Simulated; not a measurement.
# Nudged elastic band, with input and output: Al$_{2}$H$_{6}$O$_{3}$ (part 2 of 2)

Al$_{2}$H$_{6}$O$_{3}$; RKS PBE0/def2-SVP. It belongs to a series of runs on one base structure; here: band between the two ends.

Geometry of the input (Å):
```
Al -0.3565  0.2450  0.5345
O  -0.6116  -1.1874  1.4387
H  -1.0543  -1.9688  1.1079
O  1.4182  0.7945  0.4534
H  2.0086  0.7009  -0.2979
H  -1.0723  0.4649  -0.8640
O  -0.4201  1.6423  1.7582
Al 1.3681  2.1995  1.6888
H  2.0850  1.8807  3.0709
H  1.5746  3.5793  0.9286
H  -0.9311  1.5706  2.5703
```

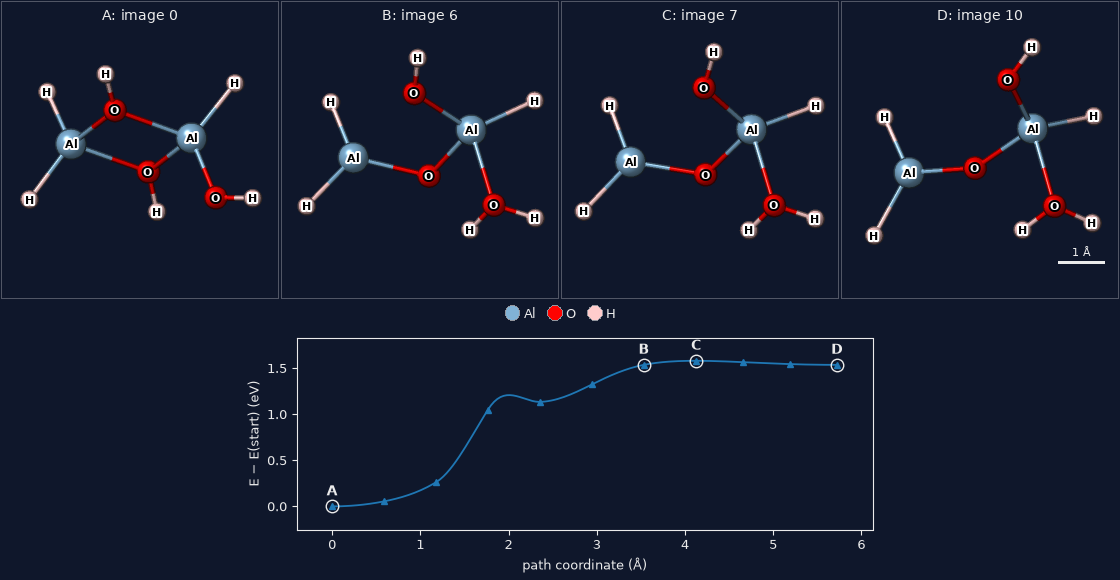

Fig. 1: Images of the last band (counted from 0; ball-and-stick, seen at a tilt) above the energy along the path; the line is a cubic interpolation that uses the forces. The highest image is number 7, 1.581 eV above the start and 0.044 eV above the end (the climbing image); the end lies 1.537 eV above the start. The path is 5.73 Å long. The band converged in 26 iterations.

```
Total energy: -19415.41929932 eV, -713.5034990061 hartree
Atom 0 at    -0.068917     0.602429     0.292520 Å, force     0.004116     0.000612     0.000643 eV/Å
Atom 1 at    -0.563147    -0.893235     1.523171 Å, force    -0.005469    -0.001129     0.001999 eV/Å
Atom 2 at    -1.439732    -1.281304     1.402377 Å, force     0.000873    -0.003342    -0.002474 eV/Å
Atom 3 at     1.589463     0.447130    -0.149012 Å, force    -0.005891    -0.004744    -0.010856 eV/Å
Atom 4 at     1.932948     0.141021    -0.988721 Å, force     0.002915     0.003418     0.007638 eV/Å
Atom 5 at    -1.245559     0.519473    -0.773320 Å, force    -0.000593     0.000169     0.000382 eV/Å
Atom 6 at    -0.108323     1.636875     1.693890 Å, force     0.000592    -0.001718     0.001853 eV/Å
Atom 7 at     1.151983     2.684702     2.186896 Å, force     0.000326     0.000157     0.000870 eV/Å
Atom 8 at     1.849073     2.400951     3.588380 Å, force    -0.000880     0.000344     0.000051 eV/Å
Atom 9 at     1.519086     3.960925     1.314889 Å, force    -0.000139     0.000090     0.000040 eV/Å
Atom 10 at    -0.608476    -0.297667     2.298330 Å, force     0.004150     0.006143    -0.000145 eV/Å
Dipole moment:    -0.459260    -0.648981     0.101346 e Å
this run last wrote the band of iteration 26 to [file]
```

## The last band as extended XYZ (Å, eV, eV/Å)
```
11
Properties=species:S:1:pos:R:3:forces:R:3 image=0 energy=-19417.00002
Al   -0.3565    0.2450    0.5345   -0.0185   0.0011  -0.0140
O    -0.6116   -1.1874    1.4387    0.0046   0.0237  -0.0011
H    -1.0543   -1.9688    1.1079   -0.0057  -0.0186  -0.0061
O     1.4182    0.7945    0.4534    0.0048  -0.0043   0.0092
H     2.0086    0.7009   -0.2979    0.0087   0.0002  -0.0164
H    -1.0723    0.4649   -0.8640    0.0117  -0.0055   0.0246
O    -0.4201    1.6423    1.7582    0.0063   0.0062   0.0080
Al    1.3681    2.1995    1.6888   -0.0114  -0.0050   0.0084
H     2.0850    1.8807    3.0709   -0.0048  -0.0023  -0.0001
H     1.5746    3.5793    0.9286   -0.0003   0.0050  -0.0069
H    -0.9311    1.5706    2.5703    0.0045  -0.0006  -0.0056
11
Properties=species:S:1:pos:R:3:forces:R:3 image=1 energy=-19416.94506
Al   -0.3263    0.2715    0.4491   -0.0055  -0.0130   0.0277
O    -0.6017   -1.0787    1.4723    0.0001  -0.0426  -0.0192
H    -1.2476   -1.7702    1.3331    0.0366  -0.0829  -0.0668
O     1.4373    0.8474    0.3969   -0.0075  -0.0214   0.0192
H     2.1073    0.6934   -0.2737   -0.0203  -0.0059  -0.0110
H    -1.0273    0.4082   -0.9632    0.0019   0.0231   0.0222
O    -0.4431    1.6286    1.7239    0.0140   0.0293  -0.0025
Al    1.3315    2.2179    1.6822    0.0117  -0.0004  -0.0102
H     2.0565    1.8439    3.0466   -0.0026   0.0041   0.0012
H     1.4889    3.6337    0.9821    0.0166  -0.0062  -0.0188
H    -0.7670    1.2257    2.5401   -0.0450   0.1160   0.0582
11
Properties=species:S:1:pos:R:3:forces:R:3 image=2 energy=-19416.73710
Al   -0.3061    0.3145    0.3686   -0.0226  -0.1395   0.0436
O    -0.6111   -0.9452    1.5220    0.0266  -0.1540  -0.0952
H    -1.3703   -1.5270    1.5414    0.0455  -0.1700  -0.1142
O     1.4465    0.8925    0.3506   -0.0222  -0.0361   0.0451
H     2.1713    0.7137   -0.2545   -0.0504  -0.0068  -0.0017
H    -1.0300    0.3400   -1.0329    0.0268   0.0790  -0.0082
O    -0.4548    1.5805    1.7355    0.0047   0.0613  -0.0375
Al    1.2966    2.2171    1.7103    0.0507  -0.0367  -0.0283
H     2.0716    1.8254    3.0402    0.0007  -0.0376   0.0004
H     1.4496    3.6477    1.0352   -0.0651  -0.0188  -0.0009
H    -0.6550    0.8620    2.3730    0.0053   0.4593   0.1969
11
Properties=species:S:1:pos:R:3:forces:R:3 image=3 energy=-19415.94814
Al   -0.2885    0.4609    0.3235   -0.0282  -0.5231  -0.0093
O    -0.6419   -0.7978    1.6027    0.0128  -0.0251  -0.0940
H    -1.4127   -1.3723    1.6317    0.0586  -0.0763  -0.0189
O     1.4692    0.9313    0.3119   -0.1057   0.0348   0.0494
H     2.2065    0.7361   -0.2730   -0.0494   0.0542   0.0215
H    -1.0684    0.2905   -1.0254    0.0099   0.1078  -0.1260
O    -0.4487    1.5209    1.7740   -0.0314  -0.6636   0.4019
Al    1.2542    2.2406    1.7490    0.0189  -0.2156   0.0534
H     2.0790    1.8364    3.0432    0.0535  -0.0468   0.0342
H     1.5182    3.6671    1.0618   -0.2451  -0.1313   0.0551
H    -0.6584    0.4076    2.1901    0.3061   1.4851  -0.3673
11
Properties=species:S:1:pos:R:3:forces:R:3 image=4 energy=-19415.86517
Al   -0.2853    0.6458    0.3232   -0.0069   0.0013  -0.0028
O    -0.6421   -0.8004    1.6079   -0.0241   0.0048   0.0135
H    -1.4339   -1.3539    1.5942    0.0236   0.0030   0.0051
O     1.4935    0.9398    0.2976   -0.0196   0.0253   0.0359
H     2.2178    0.7440   -0.3001    0.0224   0.0090  -0.0107
H    -1.0844    0.3058   -0.9918    0.0050  -0.0113  -0.0089
O    -0.4361    1.7174    1.6677    0.0005   0.0052  -0.0078
Al    1.2539    2.2922    1.7591   -0.0090  -0.0085  -0.0077
H     2.0736    1.8055    3.0452    0.0062  -0.0273  -0.0157
H     1.6000    3.7081    1.0995    0.0003  -0.0081   0.0004
H    -0.7486   -0.0829    2.2871    0.0017   0.0065  -0.0014
11
Properties=species:S:1:pos:R:3:forces:R:3 image=5 energy=-19415.67516
Al   -0.2171    0.6587    0.3356   -0.0774   0.0195   0.0251
O    -0.6399   -0.8595    1.5263   -0.0141   0.0170   0.0225
H    -1.4877   -1.3118    1.4246    0.0014  -0.0313   0.0261
O     1.5452    0.8112    0.2286   -0.0368   0.1741   0.1580
H     2.1303    0.5317   -0.4833    0.0588   0.1882   0.2055
H    -1.1567    0.4503   -0.9166    0.0323  -0.0396  -0.0472
O    -0.3420    1.6925    1.7119   -0.0925   0.0203   0.0089
Al    1.2613    2.3858    1.8827    0.0585  -0.1479  -0.1503
H     2.0155    2.0437    3.2544    0.0667  -0.1383  -0.1587
H     1.6121    3.7543    1.1395    0.0149  -0.0711  -0.0786
H    -0.7126   -0.2357    2.2857   -0.0118   0.0092  -0.0114
11
Properties=species:S:1:pos:R:3:forces:R:3 image=6 energy=-19415.46265
Al   -0.1387    0.6303    0.3157   -0.0217   0.0058   0.0069
O    -0.6016   -0.8777    1.5287   -0.0102   0.0012   0.0043
H    -1.4635   -1.2988    1.4129    0.0018  -0.0149   0.0075
O     1.5755    0.6318    0.0345   -0.0327   0.0665   0.0750
H     2.0433    0.3378   -0.7490    0.0540   0.0584   0.0441
H    -1.2124    0.4823   -0.8414    0.0066  -0.0162  -0.0155
O    -0.2442    1.6659    1.7076   -0.0361   0.0155   0.0147
Al    1.1963    2.5515    2.0541    0.0091  -0.0411  -0.0486
H     1.9558    2.2135    3.4139    0.0328  -0.0554  -0.0562
H     1.5647    3.8528    1.2177    0.0046  -0.0299  -0.0330
H    -0.6667   -0.2680    2.2946   -0.0082   0.0101   0.0007
11
Properties=species:S:1:pos:R:3:forces:R:3 image=7 energy=-19415.41926
Al   -0.0689    0.6024    0.2925    0.0041   0.0006   0.0006
O    -0.5631   -0.8932    1.5232   -0.0055  -0.0011   0.0020
H    -1.4397   -1.2813    1.4024    0.0009  -0.0033  -0.0025
O     1.5895    0.4471   -0.1490   -0.0059  -0.0047  -0.0109
H     1.9329    0.1410   -0.9887    0.0029   0.0034   0.0076
H    -1.2456    0.5195   -0.7733   -0.0006   0.0002   0.0004
O    -0.1083    1.6369    1.6939    0.0006  -0.0017   0.0019
Al    1.1520    2.6847    2.1869    0.0003   0.0002   0.0009
H     1.8491    2.4010    3.5884   -0.0009   0.0003   0.0001
H     1.5191    3.9609    1.3149   -0.0001   0.0001   0.0000
H    -0.6085   -0.2977    2.2983    0.0042   0.0061  -0.0001
11
Properties=species:S:1:pos:R:3:forces:R:3 image=8 energy=-19415.43400
Al   -0.0014    0.5622    0.2668    0.0045   0.0028  -0.0036
O    -0.5401   -0.8945    1.5322    0.0271   0.0306   0.0162
H    -1.4387   -1.2313    1.4234   -0.0237  -0.0053  -0.0020
O     1.5967    0.2570   -0.2841   -0.0158   0.0021   0.0349
H     1.8370   -0.0776   -1.1467    0.0055  -0.0340  -0.0633
H    -1.2457    0.5472   -0.7274    0.0065   0.0062   0.0066
O     0.0470    1.6093    1.6591   -0.0012  -0.0138  -0.0016
Al    1.1229    2.7872    2.2581    0.0029   0.0114   0.0006
H     1.6848    2.5952    3.7323   -0.0113   0.0138   0.0178
H     1.4904    4.0556    1.3752   -0.0001   0.0072   0.0090
H    -0.5443   -0.2891    2.3007    0.0055  -0.0209  -0.0149
11
Properties=species:S:1:pos:R:3:forces:R:3 image=9 energy=-19415.45508
Al    0.0724    0.5230    0.2458    0.0056  -0.0001  -0.0002
O    -0.5356   -0.8800    1.5427    0.0056   0.0016   0.0009
H    -1.4611   -1.1442    1.4564   -0.0012   0.0046  -0.0001
O     1.5974    0.0444   -0.3776    0.0018  -0.0120  -0.0119
H     1.7398   -0.3226   -1.2501   -0.0102  -0.0072  -0.0041
H    -1.2099    0.6039   -0.6973   -0.0006   0.0056   0.0026
O     0.2226    1.5847    1.6189    0.0100  -0.0024  -0.0021
Al    1.1002    2.8746    2.2934   -0.0003   0.0035   0.0037
H     1.4502    2.7947    3.8419   -0.0128   0.0096   0.0077
H     1.5069    4.1252    1.4024   -0.0002   0.0037   0.0044
H    -0.4744   -0.2825    2.3129    0.0023  -0.0069  -0.0009
11
Properties=species:S:1:pos:R:3:forces:R:3 image=10 energy=-19415.46343
Al    0.1348    0.4914    0.2301   -0.0015   0.0137  -0.0032
O    -0.5258   -0.8567    1.5623   -0.0148  -0.0115  -0.0089
H    -1.4752   -1.0285    1.5062   -0.0019  -0.0099  -0.0094
O     1.5746   -0.1434   -0.4517    0.0044   0.0069   0.0154
H     1.6255   -0.5434   -1.3196   -0.0019  -0.0046  -0.0119
H    -1.1788    0.6552   -0.6608    0.0023   0.0019   0.0047
O     0.3931    1.5785    1.5645   -0.0019  -0.0282  -0.0121
Al    1.0873    2.9406    2.2988    0.0009   0.0131   0.0115
H     1.1342    2.9633    3.8887    0.0008   0.0006  -0.0054
H     1.6263    4.1547    1.4278   -0.0009  -0.0051  -0.0020
H    -0.3876   -0.2904    2.3431    0.0143   0.0231   0.0214
```

## Results in brief

- outcome: converged
- highest image above the start: 1.581 eV
- highest image above the end: 0.044 eV
- hardware: 4 threads of Arm Neoverse V1, 24 GiB of memory available, shared host
- wall time: 5.7 min (CPU time 21 min)
- peak memory: 0.25 GiB

## Notes

Whether the highest image is a saddle point, and of what order, was not checked.
